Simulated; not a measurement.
**Cs4H: one candidate of a structure search**

Aim: relax a trial structure of Cs4H and see where it ends.

Method: DFT PBE, scalar-relativistic, plane waves, PAW.

### Step 1. The starting structure

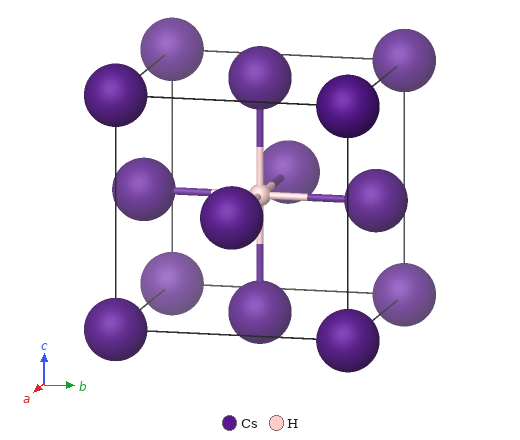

The starting structure, seen slightly off an axis (caesium purple, hydrogen pink). Atoms on the faces are drawn again on the opposite ones.

Structure file:

```cif
data_structure
_symmetry_space_group_name_H-M 'Pm-3m'
_symmetry_Int_Tables_number 221
_cell_length_a 6.4336
_cell_length_b 6.4336
_cell_length_c 6.4336
_cell_angle_alpha 90.000
_cell_angle_beta 90.000
_cell_angle_gamma 90.000
_cell_volume 266.30
loop_
_atom_site_label
_atom_site_type_symbol
_atom_site_symmetry_multiplicity
_atom_site_Wyckoff_symbol
_atom_site_fract_x
_atom_site_fract_y
_atom_site_fract_z
_atom_site_occupancy
Cs1 Cs 3 c 0.00000 0.50000 0.50000 1
Cs2 Cs 1 a 0.00000 0.00000 0.00000 1
H1 H 1 b 0.50000 0.50000 0.50000 1
```

The cell is invented: random cell by space group and Wyckoff sites (Pm-3m, No. 221). Lengths come from tabulated atomic sizes and are only a guess.

### Step 2. The guess as it stands, on a coarse mesh

File input.yaml:

```yaml
crystal:
  lattice:
    - [6.43361573, 0.0, 0.0]
    - [0.0, 6.43361573, 0.0]
    - [0.0, 0.0, 6.43361573]
  atoms:
    - { symbol: Cs, position: [0.0, 0.5, 0.5] }
    - { symbol: Cs, position: [0.5, 0.0, 0.5] }
    - { symbol: Cs, position: [0.5, 0.5, 0.0] }
    - { symbol: Cs, position: [0.0, 0.0, 0.0] }
    - { symbol: H, position: [0.5, 0.5, 0.5] }
basis:
  ecutwfc: 420
kpoints:
  mp_grid: { grid: [4, 4, 4] }
hamiltonian:
  xc: pbe
scf:
  occupations: { method: gaussian, width: 0.1 }
  lower_state_search: "off"
output:
  forces: true
  stress: true
  eigenvalues: true
```

The run is started by

```console
$ dft run input.yaml --threads 1 --pin off --max-ram 2048MiB --backend cpu --events-out ev --progress --plain --runs-dir out
```

Standard output (excerpt; [...] marks lines left out):

```text
[...]
SCF converged after 8 iterations
Free energy (F): -22698.224031 eV
[...]
E sigma→0 (E₀):  -22698.201173 eV
Entropy (-TS):   -0.045718 eV (-9.144 meV/atom)
Fermi energy:    5.288012 eV
[...]
--- Forces (eV/Å), atoms counted from 1 ---
  atom   1  Cs     0.00000000     0.00000000    -0.00000000
  atom   2  Cs     0.00000000    -0.00000000    -0.00000000
  atom   3  Cs     0.00000000    -0.00000000     0.00000000
  atom   4  Cs    -0.00000000     0.00000000    -0.00000000
  atom   5  H      0.00000000    -0.00000000     0.00000000
[...]
--- Stress (GPa, compression-positive) ---
        1.704892       0.000000      -0.000000
       -0.000000       1.704892       0.000000
        0.000000       0.000000       1.704892
  P = ⅓ Tr σ = 1.7049 GPa (17.049 kbar)
--- Band table (eV; the first three rows and the last of 10) ---
  k-point 0: bands = ["-18.4646", "-18.3349", "-18.2805", "-18.2805", "-5.5985", "-5.5985", "-5.5985", "-5.1648", "-5.1648", "-5.1648", "-5.1599", "-5.1599", "-5.1599", "-4.8808", "-4.8808", "-4.8808", "1.9646", "3.6357", "4.9261", "4.9261", "5.9436", "5.9436", "5.9436", "8.0919"]
[...]
```

Run time: 4.8 s. Hardware: 1 thread of Arm Neoverse V2, shared host; peak memory 0.49 GiB.

Read-out: pressure 1.7 GPa, largest force 0.00 eV/Å, gap on this mesh none (metal). A cheap, loose relaxation comes first.

### Step 3. Rough relaxation on the coarse mesh

input.yaml: that of step 2 with these lines changed.

```diff
@@ -24 +24,6 @@
   eigenvalues: true
+relax:
+  adjacent_minimum: "off"
+  f_tol: 0.04
+  max_steps: 70
+  cell: { stress_tol: 0.4 }
```

The run is started by

```console
$ dft run input.yaml --threads 1 --pin off --max-ram 2048MiB --backend cpu --events-out ev --progress --plain --runs-dir out
```

Standard output:

```text
Warning: RAYON_NUM_THREADS=1 ignored (pool sized by the plan → 1); use --threads N
Engine: dft, aarch64-unknown-linux-gnu
Pseudopotentials: kind: paw
Pseudopotential: Cs, paw, valence charge 9, recommended cutoff 420 eV (normal), Cs.paw
Pseudopotential: H, paw, valence charge 1, recommended cutoff 420 eV (normal), H.paw
Functional definition: PBE
  parameter kappa = 0.804
  parameter beta = 0.06672455060314922
  exchange = pbe_x(kappa = kappa, mu = beta*pi^2/3)
  correlation = pbe_c(beta = beta)
Crystal: 5 atoms, lattice volume = 266.296 Å³
Basis set: ecut = 420 eV, 5185 PW (Γ), exchange–correlation on 90×90×90 points (8 copies of the dense FFT grid, shifted against one another)
Bands: 24, of which v1, the nominal top of the filled ones, is band 19 counted from 1 (18 counted from 0)
Symmetry: 48 space group operations
Space group: Pm-3m (ITA 221), of the structure as read, at distance tolerance 6.4e-5 Å
k-points: 10 of 64
Non-local potential: Cs, projectors of the file, l = 0: 3, l = 1: 2, l = 2: 2, l = 3: 2
Non-local potential: H, projectors of the file, l = 0: 2, l = 1: 1
PAW form: soft (Blöchl's): semilocal exchange-correlation on the pseudo side does not see the compensation charge
PAW one-centre angular grid: Cs, 194 points (default); XC on 64 Gauss nodes
PAW one-centre angular grid: H, 110 points (default); XC on 64 Gauss nodes
Initial density: superposition of atomic densities (neutral atoms: chi_scale 0, normalization atom), corrected by the library's trained network
Initial wavefunctions: pseudopotential atomic-orbital guess
Functional: x = pbe(κ = 0.804, μ = 0.2195149727645171), c = pbe(β = 0.06672455060314922)
SCF iter   1: F=—  HF=-22698.256590 eV  |F-HF|=—  |Δ(HF+E_count)|=         —  Δρ=2.63e-3  dr2=9.87e-2  ethr=1.77e-3  ⟨swp⟩=7.6  Hψ=1196  notcnv=0
preconditioner: auto → Kerker (q_TF=auto, 1.963 Å⁻¹)  [metal: Δε(μ)=0.031 eV  Ē_g=9.866 eV  σ=0.100 eV  W_gap=0.17  n_scr=32 (ndim 8)  ℏωp=12.3 eV  f_vac=0.000  D(μ)=8.48/eV (n_scr^D=80)]
SCF iter   2: F=—  HF=-22698.244526 eV  |F-HF|=—  |Δ(HF+E_count)|=   1.21e-2  Δρ=1.83e-3  dr2=6.37e-2  ethr=2.67e-4  ⟨swp⟩=1.2  Hψ=322  notcnv=0
SCF iter   3: F=—  HF=-22698.227931 eV  |F-HF|=—  |Δ(HF+E_count)|=   1.66e-2  Δρ=9.09e-4  dr2=1.40e-2  ethr=1.72e-4  ⟨swp⟩=2.0  Hψ=262  notcnv=0  defer=1
SCF iter   4: F=—  HF=-22698.224044 eV  |F-HF|=—  |Δ(HF+E_count)|=   3.89e-3  Δρ=2.70e-4  dr2=3.63e-4  ethr=3.78e-5  ⟨swp⟩=3.0  Hψ=463  notcnv=0  defer=2
SCF iter   5: F=—  HF=-22698.224040 eV  |F-HF|=—  |Δ(HF+E_count)|=   3.74e-6  Δρ=1.04e-4  dr2=8.24e-5  ethr=9.82e-7  ⟨swp⟩=2.0  Hψ=440  notcnv=0  defer=2
SCF iter   6: F=—  HF=-22698.224029 eV  |F-HF|=—  |Δ(HF+E_count)|=   1.05e-5  Δρ=3.30e-5  dr2=7.85e-6  ethr=2.23e-7  ⟨swp⟩=2.6  Hψ=384  notcnv=0  defer=2
SCF iter   7: F=—  HF=-22698.224031 eV  |F-HF|=—  |Δ(HF+E_count)|=   1.75e-6  Δρ=9.27e-6  dr2=4.61e-7  ethr=2.12e-8  ⟨swp⟩=2.4  Hψ=393  notcnv=0  defer=2
SCF iter   8: F=-22698.224031 eV  HF=-22698.224031 eV  |F-HF|=1.58e-8  |Δ(HF+E_count)|=   2.57e-7  Δρ=2.41e-6  dr2=2.01e-8  ethr=2.70e-10  ⟨swp⟩=9.5  Hψ=1212  notcnv=0
SCF 1 converged in 8 iterations: F = -22698.224031 eV  dr2 = 2.01e-8
relax step   1: F+E_penalty+E_count = -22698.22403139 eV  Δ(F+E_penalty+E_count) = +0.000e0 eV  max|allowed force component| = 1.190e-29 eV/Å  Δτ_max = 0.0000 Å  P = +1.705 GPa  Ω = 266.296 Å³  (8 SCF iters, dr2 threshold 1.00e-7 eV, accepted)
Crystal: 5 atoms, lattice volume = 286.472 Å³
Basis set: ecut = 420 eV, 5575 PW (Γ), exchange–correlation on 90×90×90 points (8 copies of the dense FFT grid, shifted against one another)
Initial density: handed on by an earlier stage of this run
Initial wavefunctions: those handed on with the density
iter 1 solved again at ethr=3.82e-5 eV; its pass at ethr=3.10e-3 eV (dr2=1.41e-2 eV) is discarded
SCF iter   1: F=—  HF=-22698.410962 eV  |F-HF|=—  |Δ(HF+E_count)|=         —  Δρ=1.62e-3  dr2=1.45e-2  ethr=3.82e-5  ⟨swp⟩=2.6  Hψ=1547  notcnv=0
preconditioner: auto → Kerker (q_TF=auto, 1.940 Å⁻¹)  [metal: Δε(μ)=0.080 eV  Ē_g=9.966 eV  σ=0.100 eV  W_gap=0.42  n_scr=32 (ndim 8)  ℏωp=11.8 eV  f_vac=0.000  D(μ)=9.02/eV (n_scr^D=80)]
SCF iter   2: F=—  HF=-22698.407620 eV  |F-HF|=—  |Δ(HF+E_count)|=   3.34e-3  Δρ=8.10e-4  dr2=5.01e-3  ethr=3.82e-5  ⟨swp⟩=2.0  Hψ=251  notcnv=0
SCF iter   3: F=—  HF=-22698.406402 eV  |F-HF|=—  |Δ(HF+E_count)|=   1.22e-3  Δρ=2.86e-4  dr2=4.11e-4  ethr=1.35e-5  ⟨swp⟩=2.9  Hψ=391  notcnv=0
SCF iter   4: F=—  HF=-22698.406492 eV  |F-HF|=—  |Δ(HF+E_count)|=   8.98e-5  Δρ=8.29e-5  dr2=5.03e-5  ethr=1.11e-6  ⟨swp⟩=2.2  Hψ=302  notcnv=0
SCF iter   5: F=—  HF=-22698.406501 eV  |F-HF|=—  |Δ(HF+E_count)|=   8.90e-6  Δρ=3.06e-5  dr2=1.21e-5  ethr=1.36e-7  ⟨swp⟩=2.3  Hψ=427  notcnv=0
SCF iter   6: F=—  HF=-22698.406500 eV  |F-HF|=—  |Δ(HF+E_count)|=   1.24e-6  Δρ=1.17e-5  dr2=2.10e-6  ethr=3.26e-8  ⟨swp⟩=1.9  Hψ=269  notcnv=0
SCF iter   7: F=-22698.406499 eV  HF=-22698.406499 eV  |F-HF|=2.64e-8  |Δ(HF+E_count)|=   3.55e-7  Δρ=4.43e-6  dr2=1.52e-7  ethr=1.35e-9  ⟨swp⟩=8.0  Hψ=1212  notcnv=0
SCF 2 converged in 7 iterations: F = -22698.406499 eV  dr2 = 1.52e-7
relax step   2: F+E_penalty+E_count = -22698.40649934 eV  Δ(F+E_penalty+E_count) = -1.825e-1 eV  max|allowed force component| = 1.854e-30 eV/Å  Δτ_max = 0.0000 Å  P = +1.228 GPa  Ω = 286.472 Å³  energy of the carried Pulay correction = -8.348e-4 eV  (7 SCF iters, dr2 threshold 5.00e-7 eV, accepted)
Crystal: 5 atoms, lattice volume = 329.337 Å³
Basis set: ecut = 420 eV, 6451 PW (Γ), exchange–correlation on 90×90×90 points (8 copies of the dense FFT grid, shifted against one another)
iter 1 solved again at ethr=1.28e-4 eV; its pass at ethr=3.10e-3 eV (dr2=4.73e-2 eV) is discarded
SCF iter   1: F=—  HF=-22698.644766 eV  |F-HF|=—  |Δ(HF+E_count)|=         —  Δρ=2.75e-3  dr2=5.02e-2  ethr=1.28e-4  ⟨swp⟩=1.8  Hψ=1543  notcnv=0
preconditioner: auto → Kerker (q_TF=auto, 1.895 Å⁻¹)  [metal: Δε(μ)=0.061 eV  Ē_g=9.957 eV  σ=0.100 eV  W_gap=0.31  n_scr=32 (ndim 8)  ℏωp=11.0 eV  f_vac=0.000  D(μ)=8.66/eV (n_scr^D=56)]
SCF iter   2: F=—  HF=-22698.632849 eV  |F-HF|=—  |Δ(HF+E_count)|=   1.19e-2  Δρ=1.27e-3  dr2=1.58e-2  ethr=1.28e-4  ⟨swp⟩=2.0  Hψ=257  notcnv=0
SCF iter   3: F=—  HF=-22698.628297 eV  |F-HF|=—  |Δ(HF+E_count)|=   4.55e-3  Δρ=4.44e-4  dr2=1.36e-3  ethr=4.28e-5  ⟨swp⟩=2.5  Hψ=337  notcnv=0
SCF iter   4: F=—  HF=-22698.628499 eV  |F-HF|=—  |Δ(HF+E_count)|=   2.02e-4  Δρ=1.00e-4  dr2=7.04e-5  ethr=3.68e-6  ⟨swp⟩=2.7  Hψ=436  notcnv=0
SCF iter   5: F=—  HF=-22698.628507 eV  |F-HF|=—  |Δ(HF+E_count)|=   8.18e-6  Δρ=3.50e-5  dr2=1.11e-5  ethr=1.90e-7  ⟨swp⟩=2.5  Hψ=374  notcnv=0
SCF iter   6: F=—  HF=-22698.628511 eV  |F-HF|=—  |Δ(HF+E_count)|=   3.75e-6  Δρ=1.18e-5  dr2=1.32e-6  ethr=3.01e-8  ⟨swp⟩=2.1  Hψ=303  notcnv=0
SCF iter   7: F=-22698.628512 eV  HF=-22698.628512 eV  |F-HF|=3.31e-8  |Δ(HF+E_count)|=   5.48e-7  Δρ=4.23e-6  dr2=1.72e-7  ethr=1.35e-9  ⟨swp⟩=8.9  Hψ=1246  notcnv=0
SCF 3 converged in 7 iterations: F = -22698.628512 eV  dr2 = 1.72e-7
relax step   3: F+E_penalty+E_count = -22698.62851172 eV  Δ(F+E_penalty+E_count) = -2.220e-1 eV  max|allowed force component| = 4.654e-30 eV/Å  Δτ_max = 0.0000 Å  P = +0.500 GPa  Ω = 329.337 Å³  energy of the carried Pulay correction = -2.422e-3 eV  (7 SCF iters, dr2 threshold 5.00e-7 eV, accepted)
Crystal: 5 atoms, lattice volume = 367.021 Å³
Basis set: ecut = 420 eV, 7123 PW (Γ), exchange–correlation on 90×90×90 points (8 copies of the dense FFT grid, shifted against one another)
iter 1 solved again at ethr=6.19e-5 eV; its pass at ethr=3.10e-3 eV (dr2=2.29e-2 eV) is discarded
SCF iter   1: F=—  HF=-22698.700470 eV  |F-HF|=—  |Δ(HF+E_count)|=         —  Δρ=1.83e-3  dr2=2.45e-2  ethr=6.19e-5  ⟨swp⟩=2.1  Hψ=1546  notcnv=0
preconditioner: auto → Kerker (q_TF=auto, 1.861 Å⁻¹)  [metal: Δε(μ)=0.007 eV  Ē_g=2.039 eV  σ=0.100 eV  W_gap=0.04  n_scr=32 (ndim 8)  ℏωp=4.3 eV  f_vac=0.000  D(μ)=8.27/eV (n_scr^D=56)]
SCF iter   2: F=—  HF=-22698.695151 eV  |F-HF|=—  |Δ(HF+E_count)|=   5.32e-3  Δρ=8.10e-4  dr2=7.31e-3  ethr=6.19e-5  ⟨swp⟩=2.0  Hψ=258  notcnv=0
SCF iter   3: F=—  HF=-22698.693434 eV  |F-HF|=—  |Δ(HF+E_count)|=   1.72e-3  Δρ=2.95e-4  dr2=6.73e-4  ethr=1.97e-5  ⟨swp⟩=2.3  Hψ=308  notcnv=0
SCF iter   4: F=—  HF=-22698.693598 eV  |F-HF|=—  |Δ(HF+E_count)|=   1.65e-4  Δρ=7.08e-5  dr2=3.90e-5  ethr=1.82e-6  ⟨swp⟩=2.5  Hψ=390  notcnv=0
SCF iter   5: F=—  HF=-22698.693577 eV  |F-HF|=—  |Δ(HF+E_count)|=   2.12e-5  Δρ=2.49e-5  dr2=7.47e-6  ethr=1.06e-7  ⟨swp⟩=2.2  Hψ=385  notcnv=0
SCF iter   6: F=—  HF=-22698.693579 eV  |F-HF|=—  |Δ(HF+E_count)|=   2.41e-6  Δρ=9.06e-6  dr2=1.20e-6  ethr=2.02e-8  ⟨swp⟩=2.0  Hψ=305  notcnv=0
SCF iter   7: F=-22698.693580 eV  HF=-22698.693580 eV  |F-HF|=7.42e-9  |Δ(HF+E_count)|=   1.76e-7  Δρ=3.53e-6  dr2=1.60e-7  ethr=1.35e-9  ⟨swp⟩=8.3  Hψ=1198  notcnv=0
SCF 4 converged in 7 iterations: F = -22698.693580 eV  dr2 = 1.60e-7
relax step   4: F+E_penalty+E_count = -22698.69357963 eV  Δ(F+E_penalty+E_count) = -6.507e-2 eV  max|allowed force component| = 6.554e-30 eV/Å  Δτ_max = 0.0000 Å  P = +0.085 GPa  Ω = 367.021 Å³  energy of the carried Pulay correction = -3.642e-3 eV  (7 SCF iters, dr2 threshold 5.00e-7 eV, accepted)
Basis set: ecut = 420 eV, 7123 PW (Γ), exchange–correlation on 96×96×96 points (8 copies of the dense FFT grid, shifted against one another)
Initial wavefunctions: pseudopotential atomic-orbital guess (no wavefunctions were taken with the density)
iter 1 solved again at ethr=3.35e-7 eV; its pass at ethr=3.10e-3 eV (dr2=1.24e-4 eV) is discarded
SCF iter   1: F=—  HF=-22698.702875 eV  |F-HF|=—  |Δ(HF+E_count)|=         —  Δρ=3.06e-4  dr2=4.28e-5  ethr=3.35e-7  ⟨swp⟩=4.0  Hψ=2060  notcnv=0
preconditioner: auto → Kerker (q_TF=auto, 1.861 Å⁻¹)  [metal: Δε(μ)=0.015 eV  Ē_g=2.103 eV  σ=0.100 eV  W_gap=0.09  n_scr=32 (ndim 8)  ℏωp=4.3 eV  f_vac=0.000  D(μ)=8.14/eV (n_scr^D=56)]
SCF iter   2: F=—  HF=-22698.704622 eV  |F-HF|=—  |Δ(HF+E_count)|=   1.75e-3  Δρ=1.58e-4  dr2=1.03e-5  ethr=1.16e-7  ⟨swp⟩=2.1  Hψ=280  notcnv=0
SCF iter   3: F=—  HF=-22698.705242 eV  |F-HF|=—  |Δ(HF+E_count)|=   6.20e-4  Δρ=8.97e-6  dr2=1.30e-7  ethr=2.78e-8  ⟨swp⟩=2.4  Hψ=388  notcnv=0
SCF iter   4: F=—  HF=-22698.705343 eV  |F-HF|=—  |Δ(HF+E_count)|=   1.01e-4  Δρ=1.15e-6  dr2=3.09e-8  ethr=3.50e-10  ⟨swp⟩=2.3  Hψ=389  notcnv=0
SCF iter   5: F=—  HF=-22698.705343 eV  |F-HF|=—  |Δ(HF+E_count)|=   1.85e-9  Δρ=5.47e-7  dr2=6.65e-9  ethr=8.36e-11  ⟨swp⟩=2.0  Hψ=299  notcnv=0
SCF iter   6: F=-22698.705343 eV  HF=-22698.705343 eV  |F-HF|=1.27e-10  |Δ(HF+E_count)|=  5.31e-10  Δρ=1.44e-7  dr2=2.98e-10  ethr=8.65e-12  ⟨swp⟩=6.6  Hψ=1008  notcnv=0
SCF 5 converged in 6 iterations: F = -22698.705343 eV  dr2 = 2.98e-10
relax step   5: F+E_penalty+E_count = -22698.70534273 eV  Δ(F+E_penalty+E_count) = -1.176e-2 eV  max|allowed force component| = 2.360e-30 eV/Å  Δτ_max = 0.0000 Å  P = +0.121 GPa  Ω = 367.021 Å³  stress off target by 1.21e-1 GPa  SCF on the basis re-selected at this cell (its energy is not comparable with the rows above)  (6 SCF iters)
basis re-selected at this cell: Δ(F+E_penalty+E_count) = -1.176e-2 eV, ΔP = +0.035 GPa vs the last step (what re-selecting the basis moved, of the pressure what is left beyond the Pulay correction that the steps carried, after the strain that the cell walked since its last selection, with what the two solves' SCF thresholds leave and, on support functions, any second-order correction that the steps lacked; it is no measure of the basis error at this ecutwfc). The dense FFT grid was sized anew with the basis: this SCF ran on 48×48×48 points, the steps before it on 45×45×45, so part of this shift can come from that change (see relax.cell in the input reference). This SCF's stress stands 1.21e-1 GPa from its target on what of the cell is left free (relax.cell.stress_tol is 4.00e-1 GPa) and its largest allowed force component is 2.36e-30 eV/Å (relax.f_tol is 4.00e-2 eV/Å): within both
SCF converged after 6 iterations
Free energy (F): -22698.705343 eV
Harris-Foulkes:  -22698.705343 eV  (|F-HF|=1.27e-10)
Internal energy: -22698.664600 eV  (E = F + TS)
E sigma→0 (E₀):  -22698.684972 eV
Entropy (-TS):   -0.040742 eV (-8.148 meV/atom)
Fermi energy:    3.241709 eV
--- Per-component energies (eV) ---
  E_band       = -327.589563
  E_kinetic    = 577.321754
  E_local      = -1393.111570  (includes V_loc(G=0)·N_el)
  E_nonlocal   = 122.160387
  E_hartree    = 480.740889
  E_xc         = -701.954632
  E_vxc        = -511.707555  (∫ρ·V_xc dr)
  E_paw        = -20267.430131  (= ΣΔE_a)
  E_vpaw       = -83.733227  (= ΣTr[D̂ρ^β])
  E_aug_tail   = -0.001027  (compensation charges beyond the density's cutoff)
  E_ewald      = -1516.390270
  E_smearing   = -0.040742  (= −TS)
  E_closure    = -0.000000  (closes the sum)
  Σ components = -22698.705343   (vs F -22698.705343, Δ=0.00e0)
--- Forces (eV/Å), atoms counted from 1 ---
  atom   1  Cs    -0.00000000     0.00000000    -0.00000000
  atom   2  Cs    -0.00000000    -0.00000000     0.00000000
  atom   3  Cs    -0.00000000     0.00000000     0.00000000
  atom   4  Cs     0.00000000     0.00000000     0.00000000
  atom   5  H      0.00000000     0.00000000     0.00000000
  max |Σ_I F_I| component: 3.98e-30 eV/Å
--- Stress (GPa, compression-positive) ---
        0.120824      -0.000000       0.000000
       -0.000000       0.120824      -0.000000
        0.000000      -0.000000       0.120824
  P = ⅓ Tr σ = 0.1208 GPa (1.208 kbar)
--- Band table (eV; the first three rows and the last of 10) ---
  k-point 0: bands = ["-20.5053", "-20.4337", "-20.4182", "-20.4182", "-7.4326", "-7.4326", "-7.4326", "-7.2637", "-7.2637", "-7.2637", "-7.2513", "-7.2513", "-7.2513", "-7.1177", "-7.1177", "-7.1177", "0.6348", "1.9282", "3.3132", "3.3132", "4.2719", "4.2719", "4.2719", "5.2681"]
  k-point 1: bands = ["-20.5048", "-20.4321", "-20.4203", "-20.4182", "-7.4126", "-7.4126", "-7.4017", "-7.2795", "-7.2795", "-7.2658", "-7.2641", "-7.2464", "-7.2464", "-7.1477", "-7.1285", "-7.1285", "0.7831", "2.0997", "3.2539", "3.5425", "4.3903", "4.3903", "4.4202", "5.0349"]
  k-point 2: bands = ["-20.5042", "-20.4295", "-20.4234", "-20.4182", "-7.3824", "-7.3824", "-7.3447", "-7.3099", "-7.3099", "-7.3021", "-7.2679", "-7.2348", "-7.2348", "-7.1786", "-7.1415", "-7.1415", "0.9554", "2.3622", "3.0077", "3.8759", "4.6914", "4.6914", "4.7207", "4.7207"]
  k-point 9: bands = ["-20.5038", "-20.4238", "-20.4238", "-20.4238", "-7.4702", "-7.4702", "-7.4702", "-7.3425", "-7.2317", "-7.2317", "-7.2317", "-7.2006", "-7.2006", "-7.2006", "-7.0941", "-7.0941", "1.4494", "3.1384", "3.3139", "3.3139", "3.3139", "4.3054", "4.3054", "4.3054"]
--- Relaxed structure (4 steps of the walk, 4 accepted, 1 SCFs on fresh bases) ---
  F+E_penalty+E_count = -22698.70534273 eV   max|allowed force component| = 2.360e-30 eV/Å   (the final SCF, on the basis selected at the relaxed cell)
  cell:  # Å, volume = 367.0214 Å³
    - [7.15973788749574, -5.288282638963285e-33, -5.906185162787523e-33]
    - [-4.389515331582575e-33, 7.15973788749574, -2.5679065925163143e-34]
    - [-3.3382785702712086e-33, -7.703719777548943e-34, 7.15973788749574]
  atoms:
    - { symbol: Cs, position: [2.1952641954218305e-35, 0.5, 0.5] }
    - { symbol: Cs, position: [0.5, -9.10535717401944e-36, 0.5] }
    - { symbol: Cs, position: [0.5, 0.5, 8.731164413622776e-37] }
    - { symbol: Cs, position: [-2.295048931525832e-35, 8.35697165282998e-36, 2.1204256432430883e-36] }
    - { symbol: H, position: [0.5, 0.5, 0.5] }
```

Wall time 28 s (1 thread of Arm Neoverse V2, shared host); peak memory 0.55 GiB.

Step by step:

| step | energy from step 1 (eV/cell) | largest force component (eV/Å) | pressure (GPa) | volume (Å³) |
| --- | --- | --- | --- | --- |
| 1 | 0.0000 | 0.0000 | 1.70 | 266.30 |
| 2 | -0.1825 | 0.0000 | 1.23 | 286.47 |
| 3 | -0.4045 | 0.0000 | 0.50 | 329.34 |
| 4 | -0.4695 | 0.0000 | 0.09 | 367.02 |
| 5 | -0.4813 | 0.0000 | 0.12 | 367.02 |

Step 1 is the start. Step 5 repeats the geometry before it on a plane-wave basis chosen anew for that cell, so its energy need not be comparable with the rows above.

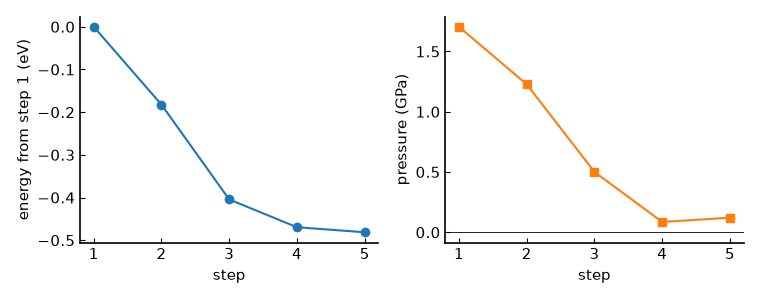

Energy and pressure along the relaxation.

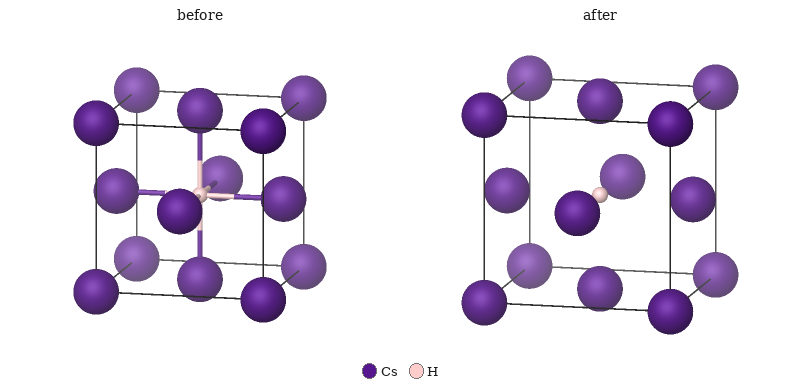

The structure before (left) and after (right) the relaxation, drawn at the same scale.

|  | before | after | change |
| --- | --- | --- | --- |
| a (Å) | 6.434 | 7.160 | +11.3 % |
| b (Å) | 6.434 | 7.160 | +11.3 % |
| c (Å) | 6.434 | 7.160 | +11.3 % |
| volume (Å³/atom) | 53.26 | 73.40 | +37.8 % |
| shortest distance (Å) | 3.217 | 3.580 | +11.3 % |
| space group (0.01 Å) | Pm-3m | Pm-3m | same |

Forces and stress were held to the start's 48 operations: a distortion of lower symmetry was not tested.

(Continued in part 2 of 2.)
